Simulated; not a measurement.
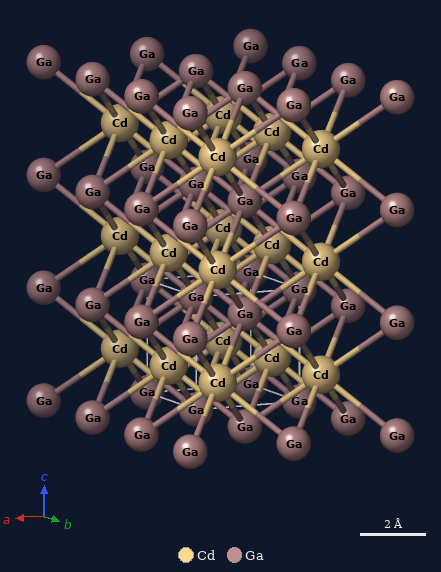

This is the input geometry for a relaxation of solid CdGa (a generated structure, set up in Pm-3m). A ball-and-stick model of the cell of the calculation, repeated 2 × 3 × 3 with one cell outlined, seen from a free direction.

Theory: DFT PBE, scalar-relativistic, plane waves, PAW.

The input:
```yaml
crystal:
  lattice:
    - [3.5379410001, 0.0, 0.0]
    - [0.0, 3.5379410001, 0.0]
    - [0.0, 0.0, 3.5379410001]
  atoms:
    - { symbol: Cd, position: [0.5, 0.5, 0.5] }
    - { symbol: Ga, position: [0.0, 0.0, 0.0] }
basis:
  ecutwfc: 420
kpoints:
  mp_grid: { grid: [12, 12, 12] }
hamiltonian:
  xc: pbe
scf:
  occupations: { method: gaussian, width: 0.1 }
output:
  forces: true
  stress: true
  eigenvalues: true
relax:
  adjacent_minimum: "off"
  f_tol: 0.005
  max_steps: 80
  cell: { stress_tol: 0.05 }
```

Q: What does the optimiser find from here?

A: After 1 accepted move (2 points after the start) the energy has fallen by 1.2 meV per cell of the calculation. All forces vanish by symmetry, so only the cell relaxes. The pressure goes from −0.60 to −0.05 GPa. At 1 point the geometry stayed and the basis and grid were re-selected for the new cell (energy shift of 0.2 meV per cell of the calculation at most each time). No atom moves by more than 0.005 Å relative to the cell. The drawn cell changes as follows: a = b = c 3.538 → 3.522 Å (−0.4 %); the volume changes by −1.3 %. Among the contacts that change: Cd1–Ga2 3.064 → 3.050 Å. The space group stays Pm-3m (No. 221). The run took about 13 core-seconds on a shared host.

Step by step:

| step | E − E(0), meV/atom | pressure, GPa | volume, Å³/atom | note |
| --- | --- | --- | --- | --- |
| 0 | 0.00 | -0.60 | 22.142 |  |
| 1 | -0.69 | -0.05 | 21.849 |  |
| 2 | -0.59 | -0.05 | 21.849 | same geometry, new basis |

The structure at the end:

```
CELL_PARAMETERS angstrom
3.52224 0.00000 0.00000
0.00000 3.52224 0.00000
0.00000 0.00000 3.52224
ATOMIC_POSITIONS crystal
Cd 0.50000 0.50000 0.50000
Ga 0.00000 0.00000 0.00000
```
